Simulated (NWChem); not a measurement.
Single-point calculation of SiH2Cl2 (charge −1) (part 1 of 2)

System: SiH2Cl2, charge −1, multiplicity 2.
Method: CAM-B3LYP/6-311+G**, UKS (NWChem 7.3.0).

The run did not end well. The geometry is that of the parent species in another charge or spin state. The geometry comes from this level: PBE0-D4/def2-TZVP.

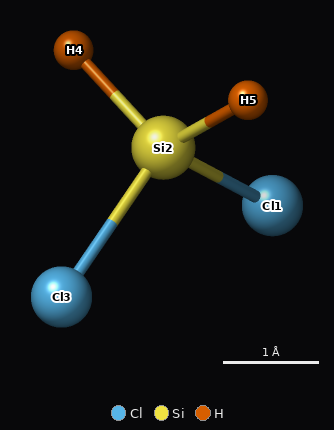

The structure (ball-and-stick view, seen at a tilt; atoms are numbered from 1 in the order of the input). Bond lengths as drawn: Cl–Si 2.04 Å and H–Si 1.48 Å.

### Input
```
start geom
title "Cl2H2Si CAM-B3LYP"
memory total 2200 mb
charge -1

geometry units angstroms noautosym nocenter noautoz
Cl      -1.036100      -0.393400       1.609300
Si       0.136800      -0.071700      -0.028900
Cl      -0.799200       1.196800      -1.324000
H        0.352000      -1.362200      -0.711200
H        1.396500       0.556600       0.413400
end

basis spherical bse
* library 6-311+G**
end

dft
xc xcamb88 1.00 lyp 0.81 vwn_5 0.19 hfexch 1.00
cam 0.33 cam_alpha 0.19 cam_beta 0.46
mult 2
grid fine
convergence energy 1e-08
direct
iterations 100
mulliken
end

task dft energy
```

Hardware: 1 thread of Intel Xeon (Sapphire Rapids), 16 GiB of memory available, shared host.

Launched with:
```bash
nwchem geom.nw > geom.out
```

### Log
```
Northwest Computational Chemistry Package (NWChem) 7.3.0
             --------------------------------------------------------

           Job information
           ---------------

    nwchem branch   = 7.3.0
    use scalapack   = T
    input           = geom.nw
    prefix          = geom.
    data base       = ./geom.db
    status          = startup
    nproc           =        1

           Memory information
           ------------------

    heap     =     72089598 doubles =      550.0 Mbytes
    stack    =     72089595 doubles =      550.0 Mbytes
    global   =    144179200 doubles =     1100.0 Mbytes (distinct from heap & stack)
    total    =    288358393 doubles =     2200.0 Mbytes
    verify   = yes
    hardfail = no

           Directory information
           ---------------------

  0 permanent = .
  0 scratch   = .

                                NWChem Input Module
                                -------------------

                                 Cl2H2Si CAM-B3LYP
                                 -----------------

 Scaling coordinates for geometry "geometry" by  1.889725989
 (inverse scale =  0.529177249)

                             Geometry "geometry" -> ""
                             -------------------------

 Output coordinates in angstroms (scale by  1.889725989 to convert to a.u.)

  No.       Tag          Charge          X              Y              Z
 ---- ---------------- ---------- -------------- -------------- --------------
    1 Cl                  17.0000    -1.03610000    -0.39340000     1.60930000
    2 Si                  14.0000     0.13680000    -0.07170000    -0.02890000
    3 Cl                  17.0000    -0.79920000     1.19680000    -1.32400000
    4 H                    1.0000     0.35200000    -1.36220000    -0.71120000
    5 H                    1.0000     1.39650000     0.55660000     0.41340000

      Atomic Mass
      -----------

      Cl                34.968850
      Si                27.976930
      H                  1.007825

 Effective nuclear repulsion energy (a.u.)     191.9634348923

            Nuclear Dipole moment (a.u.)
            ----------------------------
        X                 Y               Z
 ---------------- ---------------- ----------------
   -52.0362507119    22.3902294031     7.8380164828

            XYZ format geometry
            -------------------
     5
 geometry
 Cl                   -1.03610000    -0.39340000     1.60930000
 Si                    0.13680000    -0.07170000    -0.02890000
 Cl                   -0.79920000     1.19680000    -1.32400000
 H                     0.35200000    -1.36220000    -0.71120000
 H                     1.39650000     0.55660000     0.41340000

 ==============================================================================
                                internuclear distances
 ------------------------------------------------------------------------------
       center one      |      center two      | atomic units |  angstroms
 ------------------------------------------------------------------------------
    2 Si               |   1 Cl               |     3.85564  |     2.04031
    3 Cl               |   2 Si               |     3.85544  |     2.04021
    4 H                |   2 Si               |     2.78838  |     1.47555
    5 H                |   2 Si               |     2.78838  |     1.47555
 ------------------------------------------------------------------------------
                         number of included internuclear distances:          4
 ==============================================================================

 ==============================================================================
                                 internuclear angles
 ------------------------------------------------------------------------------
        center 1       |       center 2       |       center 3       |  degrees
 ------------------------------------------------------------------------------
    1 Cl               |   2 Si               |   3 Cl               |   110.12
    1 Cl               |   2 Si               |   4 H                |   108.49
    1 Cl               |   2 Si               |   5 H                |   108.50
    3 Cl               |   2 Si               |   4 H                |   108.49
    3 Cl               |   2 Si               |   5 H                |   108.49
    4 H                |   2 Si               |   5 H                |   112.74
 ------------------------------------------------------------------------------
                            number of included internuclear angles:          6
 ==============================================================================

 Summary of "ao basis" -> "" (spherical)
 ------------------------------------------------------------------------------
       Tag                 Description            Shells   Functions and Types
 ---------------- ------------------------------  ------  ---------------------
 *                         6-311+G**                  on all atoms

                                 NWChem DFT Module
                                 -----------------

                                 Cl2H2Si CAM-B3LYP

                      Basis "ao basis" -> "ao basis" (spherical)
                      -----
  [basis functions not shown]

 Summary of "ao basis" -> "ao basis" (spherical)
 ------------------------------------------------------------------------------
       Tag                 Description            Shells   Functions and Types
 ---------------- ------------------------------  ------  ---------------------
 Cl                        6-311+G**                14       30   7s6p1d
 Si                        6-311+G**                14       30   7s6p1d
 H                         6-311+G**                 4        6   3s1p

 Summary of "ao basis" -> "ao basis" (spherical)
 ------------------------------------------------------------------------------
       Tag                 Description            Shells   Functions and Types
 ---------------- ------------------------------  ------  ---------------------
 Cl                        6-311+G**                14       30   7s6p1d
 Si                        6-311+G**                14       30   7s6p1d
 H                         6-311+G**                 4        6   3s1p

  int_init: cando_txs set to always be  F
  Caching 1-el integrals
  itol2e modified to match energy
  convergence criterion.
  tol_rho modified to match energy
  convergence criterion.

            General Information
            -------------------
          SCF calculation type: DFT
          Wavefunction type:  spin polarized.
          No. of atoms     :     5
          No. of electrons :    51
           Alpha electrons :    26
            Beta electrons :    25
          Charge           :    -1
          Spin multiplicity:     2
          Use of symmetry is: off; symmetry adaption is: off
          Maximum number of iterations: 100
          This is a Direct SCF calculation.
          AO basis - number of functions:   102
                     number of shells:    50
          Convergence on energy requested:  1.00D-08
          Convergence on density requested:  1.00D-05
          Convergence on gradient requested:  5.00D-04

              XC Information
              --------------
                     Hartree-Fock (Exact) Exchange  1.000
                   CAM-Becke88 Exchange Functional  1.000
                      VWN V Correlation Functional  0.190 local
              Lee-Yang-Parr Correlation Functional  0.810

           Range-Separation Parameters
           ---------------------------
           Alpha           :  0.19
           Beta            :  0.46
           Gamma           :  0.33
           Short-Range HF  :     F

             Grid Information
             ----------------
          Grid used for XC integration:  fine
          Radial quadrature: Mura-Knowles
          Angular quadrature: Lebedev.
          Tag              B.-S. Rad. Rad. Pts. Rad. Cut. Ang. Pts.
          ---              ---------- --------- --------- ---------
          Cl                  1.00      123          13.0       770
          Si                  1.10      123          12.0       770
          H                   0.35       60          11.0       590
          Grid pruning is: on
          Number of quadrature shells:   489
          Spatial weights used:  Erf1

          Convergence Information
          -----------------------
          Convergence aids based upon iterative change in
          total energy or number of iterations.
          Levelshifting, if invoked, occurs when the
          HOMO/LUMO gap drops below (HL_TOL):  1.00D-02
          DIIS, if invoked, will attempt to extrapolate
          using up to (NFOCK): 10 stored Fock matrices.

                    Damping( 0%)  Levelshifting(0.5)       DIIS
                  --------------- ------------------- ---------------
          dE  on:    start            ASAP                start
          dE off:    2 iters        100 iters           100 iters

      Screening Tolerance Information
      -------------------------------
          Density screening/tol_rho:  1.00D-11
          AO Gaussian exp screening on grid/accAOfunc:  18
          CD Gaussian exp screening on grid/accCDfunc:  20
          XC Gaussian exp screening on grid/accXCfunc:  20
          Schwarz screening/accCoul:  1.00D-09

      Superposition of Atomic Density Guess
      -------------------------------------
```

The NWChem run behind this (5 atoms in its input) was stopped at its time limit after 5.9 min of wall time on one thread of Intel Xeon Platinum 8488C (Sapphire Rapids). The machine was shared with other jobs.
